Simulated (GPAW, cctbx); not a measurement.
# AlN: does the functional change the density? PBE, LDA, RPBE and r²SCAN

AlN in the cubic space group Fm3̄m, with a = 4.079 Å. The same cell was run with PBE, LDA, RPBE and r²SCAN in GPAW, and the bars show how far three structure factors of the conventional cell lie from those by PBE. The cell and the atoms were relaxed with PBE first. Core electrons are frozen as in free atoms, for r²SCAN as in those by PBE.

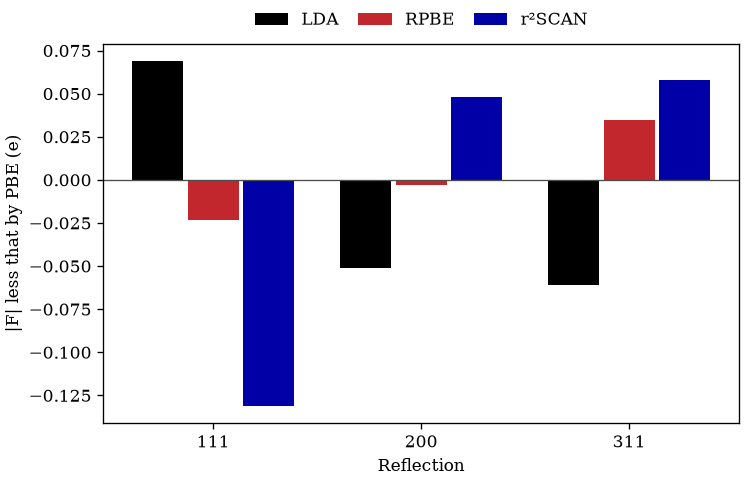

| functional | F(111) (e) | F(200) (e) | F(311) (e) |
| --- | --- | --- | --- |
| PBE | 16.974 | 50.514 | 17.511 |
| LDA | 17.043 | 50.463 | 17.450 |
| RPBE | 16.951 | 50.511 | 17.546 |
| r²SCAN | 16.843 | 50.562 | 17.569 |

The largest difference is −0.131 e, by r²SCAN on 111. For comparison, bonding itself changes |F| of 111 by −1.526 e with PBE, so the choice of functional is a small correction to it. AlN normally takes another structure (P6₃mc).

Values given without a source come from calculations.

What the underlying runs cost (AlN), on shared hosts:

| program | run | level | atoms | k-mesh | cutoff | hardware | runs | wall time |
| --- | --- | --- | --- | --- | --- | --- | --- | --- |
| GPAW | SCF and density | PBE | 2 | 8×8×8 | 550 eV | 4 MPI ranks of Arm Neoverse V1 | 1 | 4.2 s |
| cctbx | structure factors | – | – | – | – | 1 thread of Arm Neoverse V1 | 3 | 0.26 to 0.28 s each |
| GPAW | SCF and density | LDA | 2 | 8×8×8 | 550 eV | 4 MPI ranks of Arm Neoverse V1 | 1 | 4 s |
| GPAW | SCF and density | RPBE | 2 | 8×8×8 | 550 eV | 4 MPI ranks of Arm Neoverse V1 | 1 | 4.2 s |
| GPAW | SCF and density | r2SCAN | 2 | 8×8×8 | 550 eV | 4 MPI ranks of Arm Neoverse V1 | 1 | 5.4 s |

Each time is that of one step. Some steps read the files of earlier runs, which need not all be listed here.
